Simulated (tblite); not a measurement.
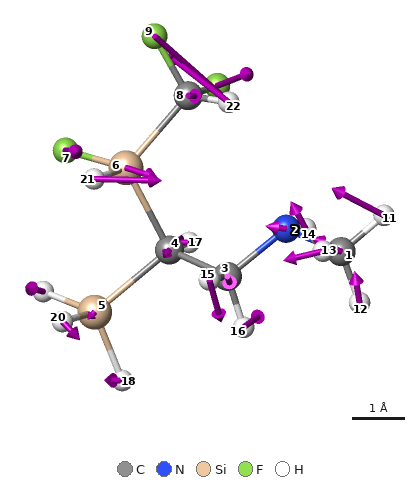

This is a relaxation of C$_{4}$H$_{12}$F$_{3}$NSi$_{2}$. The starting structure is drawn; purple arrows show the displacements, at their true length. The two geometries are superimposed by the best rigid fit.

The picture is a ball-and-stick view, seen at a tilt.

These are results of GFN2-xTB geometry optimisation, gas phase (tblite), not measurements. 

Describe the change and its energy.

Over 289 geometry steps the energy falls by 13.3 kcal/mol. The largest move after the best rigid fit is that of an F atom, 2.82 Å. Largest moves by element: F 2.82 Å, H 2.02 Å, Si 0.76 Å, C 0.71 Å, N 0.43 Å. Among the contacts that change: N–Si 3.341 → 2.277 Å, C–Si 2.910 → 2.607 Å, C–Si 1.852 → 1.936 Å, H–Si 1.497 → 1.451 Å. Among the angles between lasting bonds that change: C–C–Si 115.0° → 98.4°, Si–C–Si 102.1° → 116.0°, C–Si–H 109.5° → 123.1°. Among other motions, groups turn about C–C by about 35°, C–N by about 20°. Cost: 5.4 s on 1 thread of Arm Neoverse N1, with other jobs on the host.
